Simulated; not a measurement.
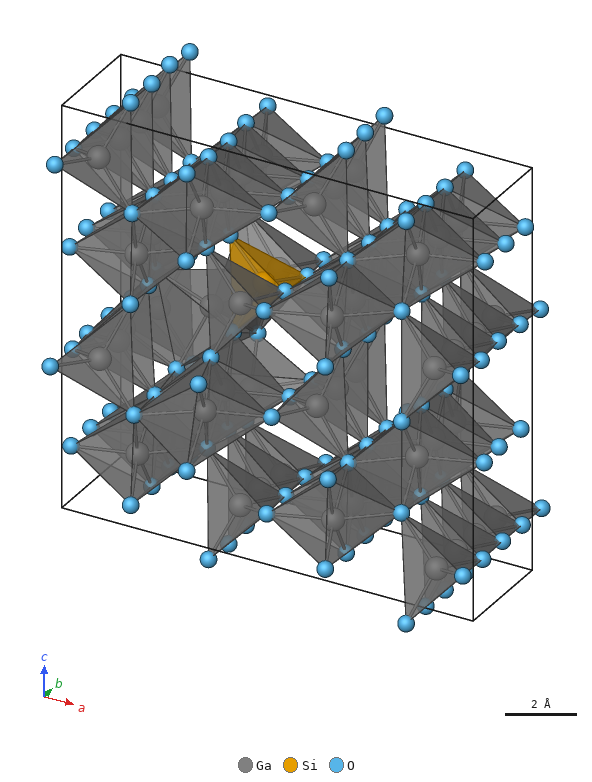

Figure 1. The structure as given in the input (polyhedral view of the cell of the calculation, seen slightly off an axis; polyhedra are completed across the faces of the cell). An atom can appear more than once, as a periodic image.

# Single-point calculation of Ga48SiO72 (part 1 of 2)

- system: Ga48SiO72 (defect cell, 121 atoms in the cell)
- method: DFT, HSE06, PAW, plane waves (unnamed code)

## The program's output
```
Pseudopotentials: kind: paw
Functional definition: HSE06
  parameter a = 0.25
  parameter omega = 0.11/bohr
  exchange = pbe_x - a*pbe_x_sr(omega) + a*exact_x_sr(omega)
  correlation = pbe_c
Crystal: 121 atoms, lattice volume = 1267.091 Å³
Basis set: ecut = 420 eV, 24771 PW (Γ), exchange–correlation on 180×128×160 points (8 copies of the dense FFT grid, shifted against one another)
Bands: 651, of which v1, the nominal top of the filled ones, is band 530 counted from 1 (529 counted from 0)
Symmetry: 1 space group operations
k-points: 1
Non-local potential: Ga, projectors of the file, l = 0: 2, l = 1: 2, l = 2: 3, l = 3: 1
Non-local potential: Si, projectors of the file, l = 0: 2, l = 1: 2, l = 2: 2
Non-local potential: O, projectors of the file, l = 0: 2, l = 1: 2, l = 2: 1
PAW form: soft (Blöchl's): semilocal exchange-correlation on the pseudo side does not see the compensation charge
PAW frozen core: Ga, regenerated for the run's functional, and the local potential with it (the file was generated under x = pbe(κ = 0.804, μ = 0.2195149727645171), c = pbe(β = 0.06672455060314922))
PAW frozen core: Si, regenerated for the run's functional, and the local potential with it (the file was generated under x = pbe(κ = 0.804, μ = 0.2195149727645171), c = pbe(β = 0.06672455060314922))
PAW frozen core: O, regenerated for the run's functional, and the local potential with it (the file was generated under x = pbe(κ = 0.804, μ = 0.2195149727645171), c = pbe(β = 0.06672455060314922))
PAW one-centre angular grid: Ga, 590 points (default); XC on 64 Gauss nodes
PAW one-centre angular grid: Si, 110 points (default); XC on 64 Gauss nodes
PAW one-centre angular grid: O, 110 points (default); XC on 96 Gauss nodes
Initial density: superposition of atomic densities (neutral atoms: chi_scale 0, normalization atom), corrected by the library's trained network
Initial wavefunctions: pseudopotential atomic-orbital guess
Functional: x = pbe(κ = 0.804, μ = 0.2195149727645171), c = pbe(β = 0.06672455060314922), warm-up for x = pbe(κ = 0.804, μ = 0.2195149727645171) + 0.25 (exact − pbe) at short range (hse, ω = 0.20786987370883472 Å⁻¹), c = pbe(β = 0.06672455060314922); HSE06 as pw.x's `hse` composes it (authors' and Libxc's form: `xc: wpbeh`)
SCF iter   1: F=—  HF=-223111.759847 eV  |F-HF|=—  |Δ(HF+E_count)|=         —  Δρ=3.89e-3  dr2=3.14e-1  ethr=1.77e-3  ⟨swp⟩=14.0  Hψ=2880  notcnv=0
preconditioner: auto → none  [insulator: Δε(μ)=0.729 eV  Ē_g=17.693 eV  σ=0.010 eV  W_gap=1.00  n_scr=390 (ndim 8)  ℏωp=34.0 eV  f_vac=0.011  D(μ)=0.00/eV (n_scr^D=0)]
SCF iter   2: F=—  HF=-223111.788385 eV  |F-HF|=—  |Δ(HF+E_count)|=   2.85e-2  Δρ=3.99e-3  dr2=3.73e-1  ethr=2.96e-5  ⟨swp⟩=8.0  Hψ=2019  notcnv=0  defer=38
iter 3 solved again at ethr=2.35e-6 eV; its pass at ethr=2.96e-5 eV (dr2=2.49e-2 eV) is discarded
SCF iter   3: F=—  HF=-223111.719500 eV  |F-HF|=—  |Δ(HF+E_count)|=   6.89e-2  Δρ=1.33e-3  dr2=2.52e-2  ethr=2.35e-6  ⟨swp⟩=7.0  Hψ=3299  notcnv=0  defer=31
SCF iter   4: F=—  HF=-223111.718663 eV  |F-HF|=—  |Δ(HF+E_count)|=   8.37e-4  Δρ=7.27e-4  dr2=8.97e-3  ethr=2.35e-6  ⟨swp⟩=7.0  Hψ=1774  notcnv=0  defer=28
SCF iter   5: F=—  HF=-223111.717667 eV  |F-HF|=—  |Δ(HF+E_count)|=   9.97e-4  Δρ=2.64e-4  dr2=6.62e-4  ethr=8.46e-7  ⟨swp⟩=8.0  Hψ=1687  notcnv=0  defer=31
SCF iter   6: F=—  HF=-223111.717750 eV  |F-HF|=—  |Δ(HF+E_count)|=   8.30e-5  Δρ=9.68e-5  dr2=9.39e-5  ethr=6.25e-8  ⟨swp⟩=7.0  Hψ=1594  notcnv=0  defer=7
SCF iter   7: F=-223111.717769 eV  HF=-223111.717766 eV  |F-HF|=3.77e-6  |Δ(HF+E_count)|=   1.60e-5  Δρ=4.15e-5  dr2=1.21e-5  ethr=8.85e-9  ⟨swp⟩=6.0  Hψ=1358  notcnv=0  defer=7
SCF 1 stopped early in 7 iterations: F = -223111.717769 eV  dr2 = 1.21e-5
  greatest PAW one-centre occupation: 0.998 electrons in one spin orbital (limit 2), on the Ga atom at site 43 (counted from 0), in its partial waves of l = 2
Initial density: handed on by an earlier stage of this run
Initial wavefunctions: those handed on with the density
Functional: x = pbe(κ = 0.804, μ = 0.2195149727645171) + 0.25 (exact − pbe) at short range (hse, ω = 0.20786987370883472 Å⁻¹), c = pbe(β = 0.06672455060314922); HSE06 as pw.x's `hse` composes it (authors' and Libxc's form: `xc: wpbeh`)
Exchange kernel: α = 0.2500, screened, ω = 0.2079 Å⁻¹, Wigner–Seitz truncation, v(0) = 933.6436 eV·Å³, q-mesh 1×1×1, nearest image of the exchange supercell L = 9.14 Å, pair-density grid 60×45×54, without the augmentation charges, whose exchange is taken in its separable form (sized by the pseudopotential files, 80×64×80 at the most), smooth part of the exchange summed in real space on grids 66×42
Frozen-core exchange: fock
SCF iter   1: F=—  HF=-223127.911967 eV  |F-HF|=—  |Δ(HF+E_count)|=         —  Δρ=1.70e-2  dr2=1.57e0  ethr=1.14e-8  ⟨swp⟩=20.0  Hψ=4336  notcnv=0
preconditioner: auto → none  [insulator: Δε(μ)=0.898 eV  Ē_g=20.875 eV  σ=0.010 eV  W_gap=1.00  n_scr=390 (ndim 8)  ℏωp=34.0 eV  f_vac=0.010  D(μ)=0.00/eV (n_scr^D=0)]
SCF iter   2: F=—  HF=-223127.218677 eV  |F-HF|=—  |Δ(HF+E_count)|=   6.93e-1  Δρ=5.53e-3  dr2=1.92e-1  ethr=1.14e-8  ⟨swp⟩=5.0  Hψ=3198  notcnv=0
SCF iter   3: F=—  HF=-223127.741660 eV  |F-HF|=—  |Δ(HF+E_count)|=   5.23e-1  Δρ=4.27e-3  dr2=9.94e-2  ethr=1.14e-8  ⟨swp⟩=6.0  Hψ=3218  notcnv=0
SCF iter   4: F=—  HF=-223127.721038 eV  |F-HF|=—  |Δ(HF+E_count)|=   2.06e-2  Δρ=1.33e-3  dr2=8.83e-3  ethr=1.14e-8  ⟨swp⟩=5.0  Hψ=2723  notcnv=0
SCF iter   5: F=—  HF=-223127.730349 eV  |F-HF|=—  |Δ(HF+E_count)|=   9.31e-3  Δρ=8.97e-4  dr2=1.07e-2  ethr=1.14e-8  ⟨swp⟩=6.0  Hψ=2704  notcnv=0
SCF iter   6: F=—  HF=-223127.729232 eV  |F-HF|=—  |Δ(HF+E_count)|=   1.12e-3  Δρ=6.24e-4  dr2=6.71e-3  ethr=1.14e-8  ⟨swp⟩=5.0  Hψ=2696  notcnv=0
SCF iter   7: F=—  HF=-223127.727741 eV  |F-HF|=—  |Δ(HF+E_count)|=   1.49e-3  Δρ=2.09e-4  dr2=8.49e-4  ethr=1.14e-8  ⟨swp⟩=5.0  Hψ=1956  notcnv=0
SCF iter   8: F=-223127.727544 eV  HF=-223127.727568 eV  |F-HF|=2.32e-5  |Δ(HF+E_count)|=   1.73e-4  Δρ=4.06e-5  dr2=6.07e-5  ethr=1.14e-8  ⟨swp⟩=4.0  Hψ=1512  notcnv=0
SCF 2 stopped early in 8 iterations: F = -223127.727544 eV  dr2 = 6.07e-5
  Residual-converged pass: ⟨swp⟩=4.0  Hψ=1737  notcnv=0  max |occ|·‖R‖ = 6.3e-6 eV (tolerance 6.7e-6 eV)  dr2=5.96e-5  dr2_onsite=8.81e-7  max |Δocc| = 0.0e0
hybrid outer 1: dexx = +5.721e-1 eV, tail = 1.47e-3 eV
SCF iter   1: F=—  HF=-223127.710702 eV  |F-HF|=—  |Δ(HF+E_count)|=         —  Δρ=6.18e-5  dr2=5.00e-5  ethr=6.94e-7  ⟨swp⟩=14.0  Hψ=1662  notcnv=0
preconditioner: auto → none  [insulator: Δε(μ)=0.896 eV  Ē_g=20.769 eV  σ=0.010 eV  W_gap=1.00  n_scr=390 (ndim 8)  ℏωp=34.0 eV  f_vac=0.015  D(μ)=0.00/eV (n_scr^D=0)]
SCF iter   2: F=—  HF=-223127.710745 eV  |F-HF|=—  |Δ(HF+E_count)|=   4.38e-5  Δρ=2.96e-5  dr2=1.14e-5  ethr=4.08e-9  ⟨swp⟩=7.0  Hψ=2057  notcnv=0  defer=1
SCF iter   3: F=—  HF=-223127.710744 eV  |F-HF|=—  |Δ(HF+E_count)|=   1.18e-6  Δρ=1.20e-5  dr2=1.98e-6  ethr=8.59e-10  ⟨swp⟩=5.0  Hψ=1345  notcnv=0
SCF iter   4: F=—  HF=-223127.710746 eV  |F-HF|=—  |Δ(HF+E_count)|=   2.16e-6  Δρ=1.02e-5  dr2=1.19e-6  ethr=1.60e-10  ⟨swp⟩=8.0  Hψ=1761  notcnv=0  defer=13
SCF iter   5: F=—  HF=-223127.710746 eV  |F-HF|=—  |Δ(HF+E_count)|=   1.61e-7  Δρ=2.25e-6  dr2=4.56e-8  ethr=1.08e-10  ⟨swp⟩=8.0  Hψ=1376  notcnv=0  defer=7
SCF iter   6: F=-223127.710746 eV  HF=-223127.710746 eV  |F-HF|=5.68e-8  |Δ(HF+E_count)|=   9.92e-8  Δρ=1.86e-6  dr2=6.36e-8  ethr=3.06e-12 (applied; sched 2.88e-12)  ⟨swp⟩=9.0  Hψ=1666  notcnv=0  defer=15
SCF 3 converged in 6 iterations: F = -223127.710746 eV  dr2 = 6.36e-8
  Residual-converged pass: ⟨swp⟩=3.0  Hψ=1211  notcnv=0  max |occ|·‖R‖ = 3.2e-6 eV (tolerance 3.5e-6 eV)  dr2=6.38e-8  dr2_onsite=2.72e-9  max |Δocc| = 0.0e0
hybrid outer 2: dexx = +2.899e-5 eV, tail = 6.49e-7 eV, Δε = 2.86e-3 eV (about 6.91e-5 eV left of the loop's levels), ΔF = 1.32e-2 eV/Å (tail 1.62e-3)
SCF iter   1: F=—  HF=-223127.710739 eV  |F-HF|=—  |Δ(HF+E_count)|=         —  Δρ=2.75e-6  dr2=1.16e-7  ethr=3.06e-10  ⟨swp⟩=20.0  Hψ=1921  notcnv=6
SCF iter   2: F=-223127.710739 eV  HF=-223127.710739 eV  |F-HF|=1.21e-8  |Δ(HF+E_count)|=   2.07e-8  Δρ=8.51e-7  dr2=1.89e-8  ethr=9.79e-12  ⟨swp⟩=6.0  Hψ=1413  notcnv=0
SCF 4 converged in 2 iterations: F = -223127.710739 eV  dr2 = 1.89e-8
  Residual-converged pass: ⟨swp⟩=3.0  Hψ=1190  notcnv=0  max |occ|·‖R‖ = 3.8e-6 eV (tolerance 3.9e-6 eV)  dr2=1.95e-8  dr2_onsite=7.08e-10  max |Δocc| = 0.0e0
```

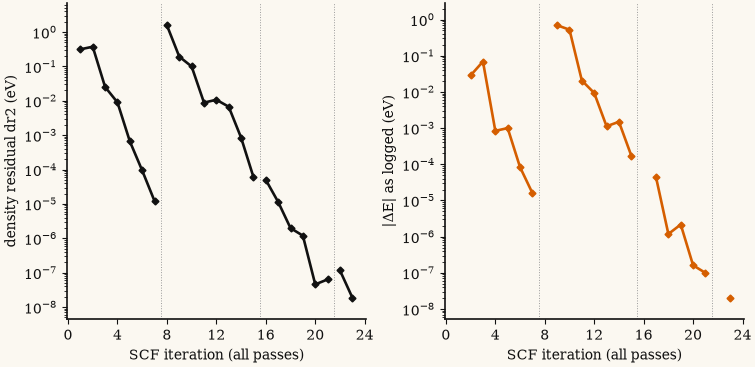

Figure 2. Convergence of the self-consistent field: density residual dr2 and size of the energy change against the SCF iteration. The run starts with a semilocal functional; after that each stretch between dotted lines is one SCF of the hybrid functional between two exact rebuilds of the exchange operator by the outer loop. Early passes are stopped at a loose threshold. The passes take 7, 8, 6 and 2 iterations.

```
hybrid outer 3: dexx = +2.326e-8 eV, tail = 3.95e-8 eV, Δε = 9.59e-5 eV (about 2.51e-5 eV left of the loop's levels), ΔF = 3.26e-4 eV/Å (tail 4.53e-4)
WARN: the filled states extend beyond the cell (their overlap across the Brillouin zone is 0.046, against 0 in a metal and nearly 1 for localised states). With one k-point a hybrid's gap, moments and forces can then be wrong. Use a denser k-mesh, or a larger cell for a defect
NSCF: frozen V_eff on 1 k-points
hybrid SCF converged: 3 outer / 16 inner (+7 warm-up), last move |dexx| = 2.33e-8 eV, tail = 3.95e-8 eV
Stability not checked: this state was not tested for a lower state beside it, because the functional holds exact exchange (a hybrid, or Hartree-Fock), whose exchange loop this test does not read (fock_operator; see scf.lower_state_search)
Free energy (F): -223127.710739 eV
Harris-Foulkes:  -223127.710739 eV  (|F-HF|=1.21e-8)
Internal energy: -223127.710739 eV  (E = F + TS)
E sigma→0 (E₀):  -223127.710739 eV
Fermi energy:    12.227640 eV
--- Per-component energies (eV) ---
  E_band       = -3527.010457
  E_kinetic    = 18355.072920
  E_local      = -109462.981738  (includes V_loc(G=0)·N_el)
  E_nonlocal   = 24240.447087
  E_hartree    = 49377.462365
  E_xc         = -6916.211093
  E_vxc        = -7607.158922  (∫ρ·V_xc dr)
  E_exx        = -3744.245240  (= α·E_x^exact, valence–valence)
  E_paw        = -105868.072203  (= ΣΔE_a)
  E_vpaw       = -20319.001801  (= ΣTr[D̂ρ^β])
  E_aug_tail   = 0.170357  (compensation charges beyond the density's cutoff)
  E_ewald      = -89112.762406
  E_core_change = 3.409184  (= ΣΔE_core)
  E_smearing   = -0.000000  (= −TS)
  E_closure    = 0.000028  (closes the sum)
  Σ components = -223127.710739   (vs F -223127.710739, Δ=0.00e0)
--- Forces (eV/Å), atoms counted from 1 ---
  atom   1  Ga    -0.03217065     0.00054332     0.03621770
  atom   2  Ga    -0.08174830    -0.02126730    -0.02249217
  atom   3  Ga    -0.02525847    -0.01193124     0.04499665
  atom   4  Ga    -0.09553876     0.01769686     0.04928929
  atom   5  Ga    -0.14227021    -0.07984294    -0.03276577
  atom   6  Ga     0.05413460    -0.00630272    -0.00313605
  atom   7  Ga     0.04800559    -0.01883823     0.00783481
  atom   8  Ga     0.04026244    -0.04182955    -0.03128356
  atom   9  Ga    -0.06310518    -0.02711752    -0.00233625
  atom  10  Ga     0.06022081     0.07551491    -0.04718709
  atom  11  Ga     0.04734482     0.04071224     0.02545789
  atom  12  Ga     0.00685647    -0.00855989    -0.02472227
  atom  13  Ga     0.04319559     0.00109067    -0.00194460
  atom  14  Ga     0.00523668     0.01778083    -0.02468902
  atom  15  Ga     0.01841956     0.00772117    -0.00949945
  atom  16  Ga     0.04348049    -0.01695044     0.06318951
  atom  17  Ga     0.00396697    -0.00204847    -0.00690124
  atom  18  Ga    -0.02302046    -0.01000655     0.01891911
  atom  19  Ga    -0.00340469    -0.01471551     0.01594774
  atom  20  Ga    -0.02090795    -0.00142683     0.01933734
  atom  21  Ga    -0.00063281     0.02856664     0.02415263
  atom  22  Ga    -0.01827896     0.00161849     0.00430544
  atom  23  Ga     0.00770341    -0.01068893     0.02979359
  atom  24  Ga     0.05062187     0.00969610     0.01473906
  atom  25  Ga     0.03761173    -0.02097621     0.00523132
  atom  26  Ga     0.05307913    -0.00595795     0.02180469
  atom  27  Ga     0.08884066     0.01299916     0.02233053
  atom  28  Ga     0.05456065    -0.00172385     0.01919920
  atom  29  Ga     0.02403778    -0.01667069     0.00586101
  atom  30  Ga    -0.04856864    -0.04723128     0.06686095
  atom  31  Ga    -0.05754348    -0.05135398    -0.06009715
  atom  32  Ga    -0.05489029    -0.03850071     0.00876787
  atom  33  Ga    -0.06174916    -0.02972239     0.00358455
  atom  34  Ga    -0.00382188     0.13869177    -0.04990938
  atom  35  Ga    -0.06195215     0.08301741    -0.00670707
  atom  36  Ga    -0.02015973    -0.01882100    -0.06380037
  atom  37  Ga     0.02892968     0.00229499    -0.00254414
  atom  38  Ga    -0.01145996     0.03233094    -0.04478220
  atom  39  Ga     0.03310867    -0.00359218     0.00632400
  atom  40  Ga    -0.01333261    -0.01892143    -0.04260075
  atom  41  Ga     0.02316553    -0.01045045    -0.01089221
  atom  42  Ga    -0.03826384     0.00231536    -0.01914237
  atom  43  Ga    -0.01930587     0.01066192     0.00556910
  atom  44  Ga    -0.01646402    -0.02642257    -0.01972850
  atom  45  Ga    -0.04157127     0.00623295     0.01298647
  atom  46  Ga    -0.02210112     0.01687030    -0.02027797
  atom  47  Ga    -0.03068417    -0.00696853     0.01020654
  atom  48  Ga    -0.10275991    -0.01413861     0.01063256
  atom  49  Si    -0.02296808     0.04427939    -0.05527120
  atom  50  O      0.18125708     0.01151713     0.05911763
  atom  51  O      0.19115897     0.00651361     0.05912715
  atom  52  O      0.11209960     0.03235931     0.34905570
  atom  53  O      0.18586980     0.00207148     0.05329709
  atom  54  O      0.08173842     0.04740473    -0.20155343
  atom  55  O      0.22686925    -0.00292872     0.07471560
  atom  56  O      0.06433430    -0.04175891    -0.04013852
  atom  57  O      0.06297034    -0.00633904    -0.05369198
  atom  58  O      0.09565260     0.07101423    -0.03869549
  atom  59  O      0.28507165    -0.05197212    -0.19236874
  atom  60  O      0.10304705    -0.12590456    -0.01329453
  atom  61  O     -0.02025878     0.04773210     0.13872272
  atom  62  O      0.06328202     0.01114973     0.05062006
  atom  63  O      0.06567923    -0.01802074     0.05730268
  atom  64  O      0.03335069     0.05499905     0.03863082
  atom  65  O      0.05660835    -0.00828786     0.04703613
  atom  66  O      0.03142538    -0.05991541     0.03541849
  atom  67  O      0.05125517     0.01494818     0.03772951
  atom  68  O     -0.18377422    -0.01334671    -0.05741839
  atom  69  O     -0.16818582     0.00148255    -0.04744037
  atom  70  O     -0.17928244    -0.02061201    -0.07226184
  atom  71  O     -0.16181712    -0.00582649    -0.03643527
  atom  72  O     -0.14344222     0.01314157    -0.06691477
  atom  73  O      0.13237430    -0.03159386    -0.13084737
  atom  74  O      0.15926998    -0.00633704     0.07051887
  atom  75  O      0.14308780     0.01453477     0.04728008
  atom  76  O      0.16049422    -0.00559365     0.06972866
  atom  77  O      0.14843776     0.00453676     0.04898014
  atom  78  O      0.11522112     0.00372967     0.08197079
  atom  79  O      0.15630290     0.00144185     0.06777853
  atom  80  O     -0.05451355     0.01266750     0.05716064
  atom  81  O     -0.05838910    -0.00451730     0.04575437
  atom  82  O     -0.04563714     0.00136722     0.06935081
  atom  83  O     -0.04561884     0.05487565     0.05190394
  atom  84  O     -0.05603900     0.00435561     0.24327478
  atom  85  O     -0.03206261    -0.00509721     0.03931527
  atom  86  O      0.01322743     0.01218230    -0.07265678
  atom  87  O      0.03491748    -0.00783097    -0.08786964
  atom  88  O      0.02415431    -0.00111940    -0.07151259
  atom  89  O      0.00666003    -0.02646626    -0.09796964
  atom  90  O      0.02365813     0.00472266    -0.09214695
  atom  91  O     -0.01173835    -0.00079147    -0.10750518
  atom  92  O     -0.05282761    -0.00554071    -0.07921825
  atom  93  O     -0.03446948     0.03550421    -0.03495311
  atom  94  O     -0.06204469    -0.00015889    -0.08358461
  atom  95  O     -0.15680319     0.19741937    -0.06295156
  atom  96  O     -0.05561946     0.00899863    -0.10948824
  atom  97  O     -0.04382929    -0.25078128    -0.03736212
  atom  98  O      0.12530511     0.02361729     0.07594719
  atom  99  O      0.10189285     0.01327577     0.06473298
  atom 100  O      0.09651139    -0.01025074     0.06509575
  atom 101  O      0.07531310    -0.02027097     0.04975357
  atom 102  O      0.06731261     0.00596227    -0.02612013
  atom 103  O      0.07813170     0.00250833     0.05324792
  atom 104  O     -0.17881636    -0.00574344    -0.08158585
  atom 105  O     -0.11540827     0.01097091    -0.05455613
  atom 106  O     -0.16419819     0.00052099    -0.07925318
  atom 107  O     -0.16960202    -0.00664870    -0.03265878
  atom 108  O     -0.15722201     0.00341728    -0.08657613
  atom 109  O     -0.13243323     0.01050057    -0.05671241
  atom 110  O     -0.05162554     0.00193150     0.09422381
  atom 111  O     -0.07323984     0.01261648     0.06577107
  atom 112  O     -0.00235176    -0.00510077     0.12640435
  atom 113  O     -0.04388149    -0.00202718     0.05428664
  atom 114  O     -0.00243924     0.00355362     0.11751951
```

Cost: the HSE06 single point behind this (121 atoms in its input) needed 2.2 min of wall time on one NVIDIA H100 GPU, with 4 threads of AMD EPYC 7R13. The command was `dft run in.yaml --threads 4 --pin off --max-ram 58900MiB --runs-dir r --events-out ev --progress --plain --backend cuda --devices 0, --max-vram 37GiB`. The host was shared, and the unnamed code was a development build.
